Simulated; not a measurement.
## Single-point calculation of EuCuO₂ (part 1 of 2)

- system: EuCuO₂ (R-3m, 8 atoms in the cell)
- method: DFT r2SCAN+U, scalar-relativistic, plane waves, PAW, Ueff = 1 eV on Eu atom 2 f; Ueff = 1 eV on Eu atom 6 f, spin-polarised

The structure was built on a prototype by a generator; it need not be a known phase. It belongs to a series of runs on one base structure; here: from atoms, default search. Figures and captions count atoms from 1; the log counts them from 0 in places.

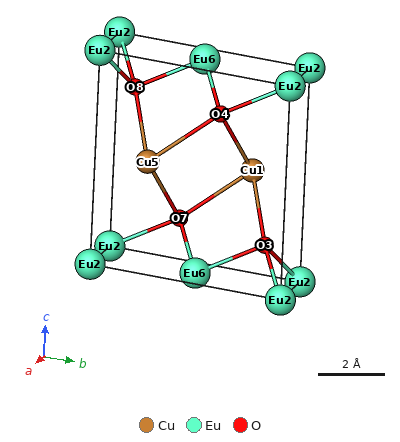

**Figure 1.** The input geometry (ball-and-stick view of the reduced cell, seen slightly off an axis; atoms are numbered from 1 in the order of the input). An atom can appear more than once, as a periodic image. Near neighbours in the periodic cell (some may lie outside the picture): Cu has 6 O at 2.74 Å; Eu has 6 O at 2.36 Å; O has 3 Cu at 2.74 Å and 3 Eu at 2.36 Å.

The input:
```yaml
crystal:
  lattice:
    - [1.72837404, 0.99787722, 6.27465731]
    - [-1.72837404, 0.99787722, 6.27465731]
    - [0.0, -3.99150888, 12.54931462]
  atoms:
    - { symbol: Cu, position: [0.5, 0.5, 0.25] }
    - { symbol: Eu, position: [0.0, 0.0, 0.0], spin: 6.0 }
    - { symbol: O, position: [0.2667, 0.2667, 0.13335] }
    - { symbol: O, position: [0.7333, 0.7333, 0.36665] }
    - { symbol: Cu, position: [0.5, 0.5, 0.75] }
    - { symbol: Eu, position: [0.0, 0.0, 0.5], spin: -6.0 }
    - { symbol: O, position: [0.2667, 0.2667, 0.63335] }
    - { symbol: O, position: [0.7333, 0.7333, 0.86665] }
basis:
  ecutwfc: 500
  ecutrho_ratio: 4
kpoints:
  mp_grid: { grid: [6, 6, 3] }
hamiltonian:
  xc: r2scan
  hubbard:
    sites: [{ site: 1, l: f, u_eff: 1.0 }, { site: 5, l: f, u_eff: 1.0 }]
scf:
  occupations: { method: gaussian, width: 0.05 }
output:
  forces: true
  stress: true
  eigenvalues: true
  populations: true
  hubbard: { sites: [{ site: 1, l: f }, { site: 5, l: f }] }
  write_density: true
  write_potential: true
  elf: true
  volumetric_format: npy
magnetization:
  spin_polarized: true
```

Hardware: 8 threads of Arm Neoverse V2, 24 GiB of memory available, shared host.

Command:
```bash
dft run input.yaml --threads 8 --pin off --max-ram 12288MiB --backend cpu --events-out ev --progress --plain --runs-dir out
```

Output:
```
Cu: projections on atomic orbitals take those of the free atom [Ne] 3s2 3p6 3d10 4s1, of charge +0.00 (hamiltonian.pseudopotentials.projection_atoms); the dataset's partial waves leave at most 2.0e-6 of an orbital's norm unspanned inside its sphere
Eu: projections on atomic orbitals take those of the free atom [Kr 4d10] 4f7 5s2 5p6 5d0 6s2, of charge +0.00 (hamiltonian.pseudopotentials.projection_atoms); the dataset's partial waves leave at most 1.0e-3 of an orbital's norm unspanned inside its sphere
O: projections on atomic orbitals take those of the free atom [He] 2s2 2p4, of charge +0.00 (hamiltonian.pseudopotentials.projection_atoms); the dataset's partial waves leave at most 1.9e-8 of an orbital's norm unspanned inside its sphere
Engine: dft, aarch64-unknown-linux-gnu
Pseudopotentials: kind: paw
Pseudopotential: Cu, paw, valence charge 19, recommended cutoff 500 eV (meta_gga), Cu.paw
Pseudopotential: Eu, paw, valence charge 17, recommended cutoff 500 eV (meta_gga), Eu.paw
Pseudopotential: O, paw, valence charge 6, recommended cutoff 500 eV (meta_gga), O.paw
Functional definition: r2SCAN
  parameter k0 = 0.174
  parameter k1 = 0.065
  parameter a1 = 4.9479
  exchange = r2scan_x(k0 = k0, k1 = k1, a1 = a1)
  correlation = r2scan_c
Crystal: 8 atoms, lattice volume = 129.863 Å³
Basis set: ecut = 500 eV, 3293 PW (Γ), exchange–correlation on 200×200×400 points (64 copies of the dense FFT grid, shifted against one another)
Bands: 65, of which v1, the nominal top of the filled ones, is band 48 counted from 1 (47 counted from 0)
Symmetry: 4 space group operations
Space group: C2/m (ITA 12), of the structure as read, at distance tolerance 5.1e-5 Å
Magnetic group: BNS 12.63 (UNI 70), of the structure as read, at distance tolerance 5.1e-5 Å
k-points: 34 of 108
Non-local potential: Cu, projectors of the file, l = 0: 3, l = 1: 2, l = 2: 3, l = 3: 1
Non-local potential: Eu, projectors of the file, l = 0: 3, l = 1: 2, l = 2: 2, l = 3: 3
Non-local potential: O, projectors of the file, l = 0: 2, l = 1: 2, l = 2: 1
PAW form: soft (Blöchl's): semilocal exchange-correlation on the pseudo side does not see the compensation charge
PAW frozen core: Cu, regenerated for the run's functional (the file was generated under x = pbe(κ = 0.804, μ = 0.2195149727645171), c = pbe(β = 0.06672455060314922))
PAW frozen core: Eu, regenerated for the run's functional (the file was generated under x = pbe(κ = 0.804, μ = 0.2195149727645171), c = pbe(β = 0.06672455060314922))
PAW frozen core: O, regenerated for the run's functional (the file was generated under x = pbe(κ = 0.804, μ = 0.2195149727645171), c = pbe(β = 0.06672455060314922))
PAW one-centre angular grid: Cu, 590 points (default); XC on 160 Gauss nodes
PAW one-centre angular grid: Eu, 2702 points (default); XC on 160 Gauss nodes
PAW one-centre angular grid: O, 302 points (default); XC on 160 Gauss nodes
Initial density: superposition of atomic densities (chi_scale 0.1, normalization cell, long waves kept whole (reshape's long-wave potential 1.19 eV rms))
Starting moments: Σ|m| = 12 μB on 2 of 8 sites
Starting magnetic order: antiferromagnet; a translation exchanges its spin sublattices: spin-degenerate at every k-point
Initial wavefunctions: pseudopotential atomic-orbital guess
Functional: x = r2scan, c = r2scan; τ floored in thin density (d = 2e-4 eV/Å³)
SCF iter   1: F=—  HF=-33107.077959 eV  |F-HF|=—  |Δ(HF+E_count)|=         —  Δρ=1.92e-1 (↑1.92e-1 ↓1.92e-1)  dr2=2.08e2  dr2_τ=9.14e-1  dr2_m=9.92e0  M=0.000 μB ∫|m|=8.411 μB  β_m=0.30  ethr=3.10e-3  ⟨swp⟩=5.4  Hψ=7702  notcnv=0  defer=37
preconditioner: auto → Kerker (q_TF=auto, 2.594 Å⁻¹)  [metal: Δε(μ)=0.002 eV  Ē_g=12.873 eV  σ=0.050 eV  W_gap=0.02  n_scr=40 (ndim 8)  ℏωp=28.4 eV  f_vac=0.000  D(μ)=47.48/eV (n_scr^D=1198)]
spin=Collinear: Kerker preconditioning applied to the charge; magnetization (m = ρ↑ − ρ↓) channel mixes plain (no charge-response kernel on spin).
SCF iter   2: F=—  HF=-33103.573723 eV  |F-HF|=—  |Δ(HF+E_count)|=    3.50e0  Δρ=2.44e-1 (↑2.44e-1 ↓2.44e-1)  dr2=6.12e1  dr2_τ=7.05e-1  dr2_m=5.34e1  M=0.000 μB ∫|m|=13.673 μB  β_m=1.00  ethr=3.10e-3  ⟨swp⟩=4.3  Hψ=6092  notcnv=0  defer=255  κ⁻¹=1.0e0(r=1)
SCF iter   3: F=—  HF=-33090.451515 eV  |F-HF|=—  |Δ(HF+E_count)|=    1.31e1  Δρ=5.82e-2 (↑5.82e-2 ↓5.82e-2)  dr2=7.03e0  dr2_τ=2.63e-1  dr2_m=3.02e0  M=0.000 μB ∫|m|=12.559 μB  β_m=1.00  ethr=3.10e-3  ⟨swp⟩=5.4  Hψ=5639  notcnv=0  defer=355  κ⁻¹=1.1e-2(r=2)
SCF iter   4: F=—  HF=-33088.773319 eV  |F-HF|=—  |Δ(HF+E_count)|=    1.68e0  Δρ=2.19e-2 (↑2.19e-2 ↓2.19e-2)  dr2=4.99e0  dr2_τ=1.20e-2  dr2_m=7.21e-2  M=0.000 μB ∫|m|=12.300 μB  β_m=0.30  ethr=3.10e-3  ⟨swp⟩=4.7  Hψ=4297  notcnv=0  defer=370  κ⁻¹=1.9e-3(r=3)
SCF iter   5: F=—  HF=-33093.626682 eV  |F-HF|=—  |Δ(HF+E_count)|=    4.85e0  Δρ=1.53e-2 (↑1.53e-2 ↓1.53e-2)  dr2=2.09e0  dr2_τ=1.00e-2  dr2_m=4.28e-2  M=0.000 μB ∫|m|=12.365 μB  β_m=1.00  ethr=3.10e-3  ⟨swp⟩=4.8  Hψ=3674  notcnv=0  defer=371  κ⁻¹=9.9e-5(r=4)
SCF iter   6: F=—  HF=-33096.156748 eV  |F-HF|=—  |Δ(HF+E_count)|=    2.53e0  Δρ=1.06e-2 (↑1.06e-2 ↓1.06e-2)  dr2=4.16e-1  dr2_τ=1.08e-2  dr2_m=3.89e-2  M=0.000 μB ∫|m|=12.594 μB  β_m=1.00  ethr=2.17e-3  ⟨swp⟩=4.9  Hψ=4328  notcnv=0  defer=385  κ⁻¹=2.2e-5(r=5)
SCF iter   7: F=—  HF=-33097.197046 eV  |F-HF|=—  |Δ(HF+E_count)|=    1.04e0  Δρ=1.86e-2 (↑1.86e-2 ↓1.86e-2)  dr2=1.08e0  dr2_τ=2.74e-3  dr2_m=1.65e-1  M=0.000 μB ∫|m|=13.014 μB  β_m=1.00  ethr=4.33e-4  ⟨swp⟩=7.7  Hψ=4838  notcnv=0  defer=371  κ⁻¹=4.1e-6(r=6)
SCF iter   8: F=—  HF=-33098.126137 eV  |F-HF|=—  |Δ(HF+E_count)|=   9.29e-1  Δρ=2.31e-2 (↑2.31e-2 ↓2.31e-2)  dr2=1.79e0  dr2_τ=6.22e-3  dr2_m=2.04e-1  M=0.000 μB ∫|m|=12.368 μB  β_m=0.30  ethr=4.33e-4  ⟨swp⟩=6.4  Hψ=5583  notcnv=0  defer=371  κ⁻¹=7.7e-7(r=7)
SCF iter   9: F=—  HF=-33098.311980 eV  |F-HF|=—  |Δ(HF+E_count)|=   1.86e-1  Δρ=9.32e-3 (↑9.32e-3 ↓9.32e-3)  dr2=3.35e-1  dr2_τ=3.13e-3  dr2_m=4.63e-2  M=0.000 μB ∫|m|=12.474 μB  β_m=0.30  ethr=4.33e-4  ⟨swp⟩=5.4  Hψ=4060  notcnv=0  defer=377  κ⁻¹=6.8e-7(r=8)
SCF iter  10: F=—  HF=-33098.566239 eV  |F-HF|=—  |Δ(HF+E_count)|=   2.54e-1  Δρ=1.17e-2 (↑1.17e-2 ↓1.17e-2)  dr2=5.60e-1  dr2_τ=1.88e-3  dr2_m=4.46e-2  M=0.000 μB ∫|m|=12.417 μB  β_m=0.30  ethr=3.49e-4  ⟨swp⟩=4.6  Hψ=3110  notcnv=0  defer=365
Mixer restart at iter 10: flushing history
spin-set hold released at iteration 10 (site moments contracting): the magnetisation degrees of freedom join the quasi-Newton model from the next iteration; the mixer history was flushed
SCF iter  11: F=—  HF=-33098.614197 eV  |F-HF|=—  |Δ(HF+E_count)|=   4.80e-2  Δρ=2.56e-3 (↑2.56e-3 ↓2.56e-3)  dr2=5.96e-2  dr2_τ=1.87e-3  dr2_m=1.66e-3  M=0.000 μB ∫|m|=12.545 μB  β_m=0.30  ethr=3.49e-4  ⟨swp⟩=6.1  Hψ=3887  notcnv=0  defer=367  κ⁻¹=1.0e0(r=1)
SCF iter  12: F=—  HF=-33098.682748 eV  |F-HF|=—  |Δ(HF+E_count)|=   6.86e-2  Δρ=2.43e-3 (↑2.43e-3 ↓2.43e-3)  dr2=4.61e-2  dr2_τ=3.28e-4  dr2_m=1.34e-3  M=0.000 μB ∫|m|=12.549 μB  β_m=0.30  ethr=6.21e-5  ⟨swp⟩=2.8  Hψ=4142  notcnv=0  defer=360  κ⁻¹=1.2e-2(r=2)
SCF iter  13: F=—  HF=-33098.715818 eV  |F-HF|=—  |Δ(HF+E_count)|=   3.31e-2  Δρ=1.34e-3 (↑1.34e-3 ↓1.34e-3)  dr2=1.76e-2  dr2_τ=1.37e-4  dr2_m=8.49e-4  M=0.000 μB ∫|m|=12.561 μB  β_m=0.30  ethr=4.80e-5  ⟨swp⟩=3.1  Hψ=3530  notcnv=0  defer=360  κ⁻¹=9.5e-3(r=3)
SCF iter  14: F=—  HF=-33098.727012 eV  |F-HF|=—  |Δ(HF+E_count)|=   1.12e-2  Δρ=1.02e-3 (↑1.02e-3 ↓1.02e-3)  dr2=4.03e-3  dr2_τ=2.17e-5  dr2_m=4.38e-4  M=0.000 μB ∫|m|=12.572 μB  β_m=0.30  ethr=1.83e-5  ⟨swp⟩=4.1  Hψ=3633  notcnv=0  defer=360  κ⁻¹=4.0e-4(r=4)
SCF iter  15: F=—  HF=-33098.726071 eV  |F-HF|=—  |Δ(HF+E_count)|=   9.42e-4  Δρ=2.14e-3 (↑2.14e-3 ↓2.14e-3)  dr2=1.61e-2  dr2_τ=4.50e-5  dr2_m=9.79e-4  M=0.000 μB ∫|m|=12.613 μB  β_m=0.30  ethr=4.20e-6  ⟨swp⟩=4.7  Hψ=3659  notcnv=0  defer=361  κ⁻¹=1.2e-4(r=5)
SCF iter  16: F=—  HF=-33098.729812 eV  |F-HF|=—  |Δ(HF+E_count)|=   3.74e-3  Δρ=5.70e-4 (↑5.70e-4 ↓5.70e-4)  dr2=1.08e-3  dr2_τ=6.59e-6  dr2_m=9.20e-5  M=0.000 μB ∫|m|=12.593 μB  β_m=0.30  ethr=4.20e-6  ⟨swp⟩=2.4  Hψ=3755  notcnv=0  defer=360  κ⁻¹=6.5e-5(r=6)
SCF iter  17: F=—  HF=-33098.729819 eV  |F-HF|=—  |Δ(HF+E_count)|=   6.94e-6  Δρ=7.78e-4 (↑7.78e-4 ↓7.78e-4)  dr2=2.50e-3  dr2_τ=7.84e-6  dr2_m=2.57e-4  M=0.000 μB ∫|m|=12.608 μB  β_m=0.30  ethr=1.12e-6  ⟨swp⟩=2.6  Hψ=3812  notcnv=0  defer=358  κ⁻¹=3.8e-5(r=7)
SCF iter  18: F=—  HF=-33098.729834 eV  |F-HF|=—  |Δ(HF+E_count)|=   1.47e-5  Δρ=3.05e-4 (↑3.05e-4 ↓3.05e-4)  dr2=2.32e-4  dr2_τ=9.52e-7  dr2_m=1.96e-5  M=0.000 μB ∫|m|=12.593 μB  β_m=0.30  ethr=1.12e-6  ⟨swp⟩=2.3  Hψ=3251  notcnv=0  defer=358  κ⁻¹=2.0e-5(r=8)
SCF iter  19: F=—  HF=-33098.730465 eV  |F-HF|=—  |Δ(HF+E_count)|=   6.31e-4  Δρ=6.35e-4 (↑6.35e-4 ↓6.35e-4)  dr2=1.49e-3  dr2_τ=1.40e-6  dr2_m=1.26e-4  M=0.000 μB ∫|m|=12.586 μB  β_m=0.30  ethr=2.41e-7  ⟨swp⟩=2.9  Hψ=3771  notcnv=0  defer=358  κ⁻¹=1.9e-5(r=8)
SCF iter  20: F=—  HF=-33098.730432 eV  |F-HF|=—  |Δ(HF+E_count)|=   3.38e-5  Δρ=2.14e-4 (↑2.14e-4 ↓2.14e-4)  dr2=1.68e-4  dr2_τ=2.32e-7  dr2_m=1.29e-5  M=0.000 μB ∫|m|=12.592 μB  β_m=0.30  ethr=2.41e-7  ⟨swp⟩=2.3  Hψ=3264  notcnv=0  defer=357  κ⁻¹=1.1e-5(r=8)
SCF iter  21: F=—  HF=-33098.730533 eV  |F-HF|=—  |Δ(HF+E_count)|=   1.01e-4  Δρ=8.85e-5 (↑8.85e-5 ↓8.85e-5)  dr2=6.29e-6  dr2_τ=1.01e-7  dr2_m=5.42e-6  M=0.000 μB ∫|m|=12.595 μB  β_m=0.30  ethr=1.75e-7  ⟨swp⟩=3.0  Hψ=2853  notcnv=0  defer=357  κ⁻¹=2.6e-6(r=8)
SCF iter  22: F=—  HF=-33098.730597 eV  |F-HF|=—  |Δ(HF+E_count)|=   6.46e-5  Δρ=5.78e-5 (↑5.78e-5 ↓5.78e-5)  dr2=2.27e-6  dr2_τ=1.59e-7  dr2_m=2.20e-6  M=0.000 μB ∫|m|=12.594 μB  β_m=0.30  ethr=6.55e-9  ⟨swp⟩=2.1  Hψ=3879  notcnv=0  defer=357  κ⁻¹=1.7e-6(r=8)
SCF iter  23: F=—  HF=-33098.730733 eV  |F-HF|=—  |Δ(HF+E_count)|=   1.35e-4  Δρ=7.05e-5 (↑7.05e-5 ↓7.05e-5)  dr2=1.19e-5  dr2_τ=1.78e-7  dr2_m=2.56e-6  M=0.000 μB ∫|m|=12.596 μB  β_m=0.30  ethr=2.36e-9  ⟨swp⟩=3.0  Hψ=4328  notcnv=0  defer=357  κ⁻¹=3.8e-6(r=8)
SCF iter  24: F=—  HF=-33098.731139 eV  |F-HF|=—  |Δ(HF+E_count)|=   4.06e-4  Δρ=3.36e-4 (↑3.36e-4 ↓3.36e-4)  dr2=3.97e-4  dr2_τ=4.67e-7  dr2_m=3.11e-5  M=0.000 μB ∫|m|=12.593 μB  β_m=0.30  ethr=2.36e-9  ⟨swp⟩=4.0  Hψ=5450  notcnv=0  defer=358  κ⁻¹=3.3e-6(r=8)
SCF iter  25: F=—  HF=-33098.731199 eV  |F-HF|=—  |Δ(HF+E_count)|=   6.05e-5  Δρ=1.17e-4 (↑1.17e-4 ↓1.17e-4)  dr2=4.68e-5  dr2_τ=5.93e-8  dr2_m=4.89e-6  M=0.000 μB ∫|m|=12.595 μB  β_m=0.30  ethr=2.36e-9  ⟨swp⟩=3.1  Hψ=5112  notcnv=0  defer=357  κ⁻¹=4.1e-6(r=8)
SCF iter  26: F=—  HF=-33098.731187 eV  |F-HF|=—  |Δ(HF+E_count)|=   1.27e-5  Δρ=2.54e-5 (↑2.54e-5 ↓2.54e-5)  dr2=7.71e-7  dr2_τ=1.73e-8  dr2_m=2.96e-7  M=0.000 μB ∫|m|=12.596 μB  β_m=0.30  ethr=2.36e-9  ⟨swp⟩=2.1  Hψ=3376  notcnv=0  defer=359  κ⁻¹=4.6e-5(r=8)
SCF iter  27: F=—  HF=-33098.731202 eV  |F-HF|=—  |Δ(HF+E_count)|=   1.53e-5  Δρ=1.82e-5 (↑1.82e-5 ↓1.82e-5)  dr2=8.39e-7  dr2_τ=7.70e-9  dr2_m=1.25e-7  M=0.000 μB ∫|m|=12.596 μB  β_m=0.30  ethr=8.03e-10  ⟨swp⟩=3.0  Hψ=3483  notcnv=0  defer=358  κ⁻¹=4.2e-5(r=8)
SCF iter  28: F=—  HF=-33098.731206 eV  |F-HF|=—  |Δ(HF+E_count)|=   4.12e-6  Δρ=1.17e-5 (↑1.17e-5 ↓1.17e-5)  dr2=4.64e-7  dr2_τ=2.72e-9  dr2_m=7.54e-8  M=0.000 μB ∫|m|=12.597 μB  β_m=0.30  ethr=8.03e-10  ⟨swp⟩=2.0  Hψ=3212  notcnv=0  defer=358  κ⁻¹=1.8e-5(r=8)
SCF iter  29: F=—  HF=-33098.731208 eV  |F-HF|=—  |Δ(HF+E_count)|=   2.38e-6  Δρ=2.55e-5 (↑2.55e-5 ↓2.55e-5)  dr2=1.59e-6  dr2_τ=3.79e-9  dr2_m=3.48e-7  M=0.000 μB ∫|m|=12.597 μB  β_m=0.30  ethr=4.83e-10  ⟨swp⟩=2.1  Hψ=3241  notcnv=0  defer=359  κ⁻¹=7.1e-6(r=8)
SCF iter  30: F=—  HF=-33098.731208 eV  |F-HF|=—  |Δ(HF+E_count)|=   1.57e-7  Δρ=1.02e-5 (↑1.02e-5 ↓1.02e-5)  dr2=2.41e-7  dr2_τ=1.35e-9  dr2_m=4.70e-8  M=0.000 μB ∫|m|=12.597 μB  β_m=0.30  ethr=4.83e-10  ⟨swp⟩=2.0  Hψ=3189  notcnv=0  defer=358  κ⁻¹=5.9e-6(r=8)
SCF iter  31: F=—  HF=-33098.731209 eV  |F-HF|=—  |Δ(HF+E_count)|=   4.14e-7  Δρ=1.11e-5 (↑1.11e-5 ↓1.11e-5)  dr2=3.19e-7  dr2_τ=9.73e-10  dr2_m=4.10e-8  M=0.000 μB ∫|m|=12.597 μB  β_m=0.30  ethr=2.51e-10  ⟨swp⟩=3.0  Hψ=3246  notcnv=0  defer=358  κ⁻¹=1.7e-6(r=8)
SCF iter  32: F=-33098.731209 eV  HF=-33098.731209 eV  |F-HF|=3.93e-8  |Δ(HF+E_count)|=   2.22e-7  Δρ=2.96e-6 (↑2.96e-6 ↓2.96e-6)  dr2=1.77e-8  dr2_τ=3.33e-10  dr2_m=4.83e-9  M=0.000 μB ∫|m|=12.597 μB  ethr=1.04e-10  ⟨swp⟩=19.1  Hψ=20454  notcnv=0
SCF 1 converged in 32 iterations: F = -33098.731209 eV  dr2 = 1.77e-8
  greatest PAW one-centre occupation: 1.001 electrons in one spin orbital (limit 2), on the Cu atom at site 4 (counted from 0), in its partial waves of l = 1
```

The run behind this (8 atoms in its input) needed 26 s of wall time on 8 threads of Arm Neoverse V2. The machine was shared, so the time is rough. The program was a development build.
